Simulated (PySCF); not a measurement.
**C4O4, charge −2, SMILES `O=C1C(=O)C([O-])=C1[O-]`: what the electrons do**

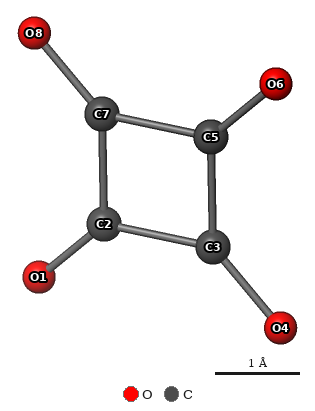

The molecule, with its atoms numbered as below. No frequency check shows the geometry to be a minimum.

Geometry (Å), atoms numbered from 1:

```
O1       1.6263    1.6264    0.0000
C2       0.7330    0.7331    0.0000
C3      -0.7331    0.7330    0.0000
O4      -1.6264    1.6262    0.0000
C5      -0.7330   -0.7331    0.0000
O6      -1.6263   -1.6264    0.0000
C7       0.7331   -0.7330    0.0000
O8       1.6264   -1.6263    0.0000
```

### 1. Bonding charge

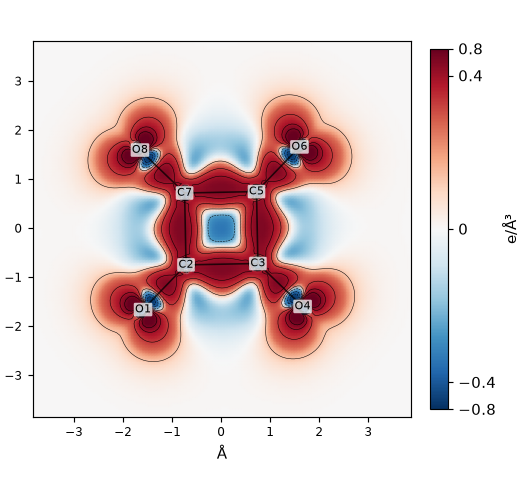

Deformation density (molecule less spherical, spin-averaged free atoms) in the molecular plane; colour scale in e/Å³, logarithmic beyond ±0.1; red: gain, blue: loss.

Method: PBE0/def2-SVPD; geometry: GFN2-xTB; program: PySCF. The highest occupied orbitals have positive energy: in the gas phase this ion holds its electrons only through the finite basis. This is a single-reference result, which may miss multireference character in this system.

Q: How much density has each bond in this plane gained at its critical point, relative to the free atoms?

A: C2–C3, C3–C5, C2–C7 and C5–C7: +0.58 e/Å³ at the bond critical point (bond length 1.47 Å). O1–C2, C3–O4, C7–O8 and C5–O6: +0.48 e/Å³ at the bond critical point (bond length 1.26 Å). In all, 3.4 electrons gather in the regions of gain relative to the promolecule of neutral atoms (this includes the anion's extra charge).

### 2. Bond critical points

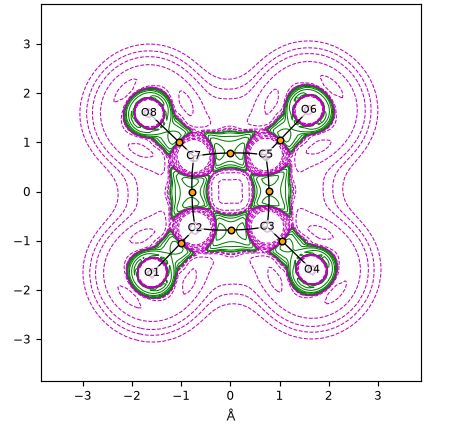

Negative Laplacian of the density (−∇²ρ) in the molecular plane (solid green lines positive, dashed magenta lines negative, contours at ±0.02 to ±8 a.u.), with bond paths and bond critical points (dots).

Q: At which bond critical points in this plane is charge locally concentrated, and at which depleted?

A: Concentrated (∇²ρ < 0): O1–C2, C3–O4, C7–O8 and C5–O6 (−0.14 a.u.); C2–C3, C3–C5, C2–C7 and C5–C7 (−0.68 a.u.). At none is it depleted.

Q: Where along O1–C2 does the critical point lie?

A: 0.84 Å from O1 and 0.42 Å from C2.

### 3. Electrostatic potential

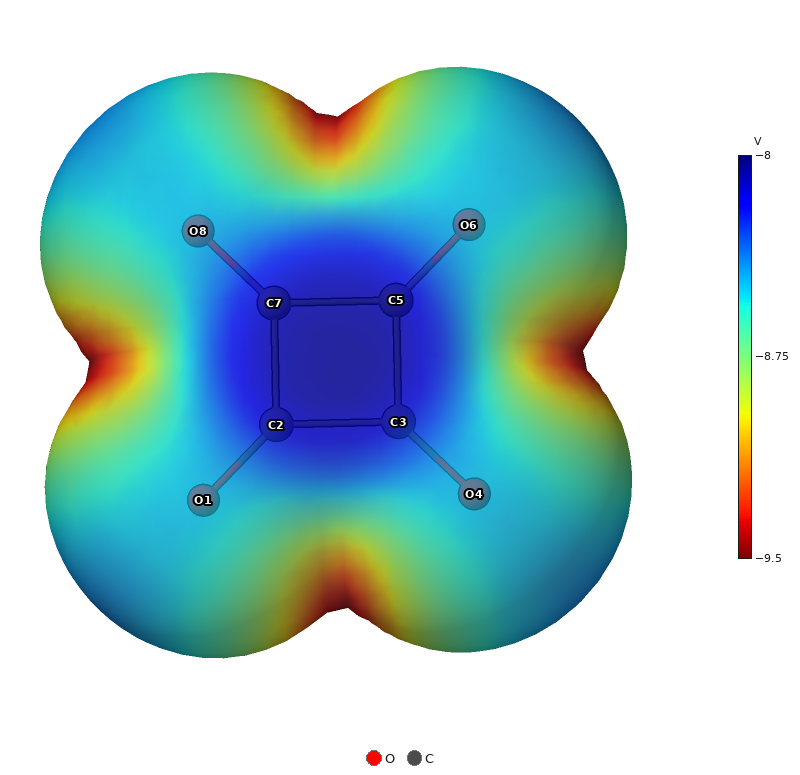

Electrostatic potential on the surface of electron density 0.001 a.u.

Q: Where are the extremes of the potential on the surface?

A: Highest: −8.06 V, over the middle of C2, C3, C5 and C7, about 2.3 Å from them, and at like points elsewhere. Lowest: −9.49 V, about equally far (2.1 Å) from O1 and O8, and at like points elsewhere. The surface is sampled at points, so like sites can differ by a few per cent and only the strongest of them is named.

Q: What volume does the surface enclose?

A: About 128 Å³.

Timing: the PySCF run behind this (8 atoms in its input) took 30 s (wall time) on one thread of Arm Neoverse V1. The host was shared with other jobs, which can slow a run.
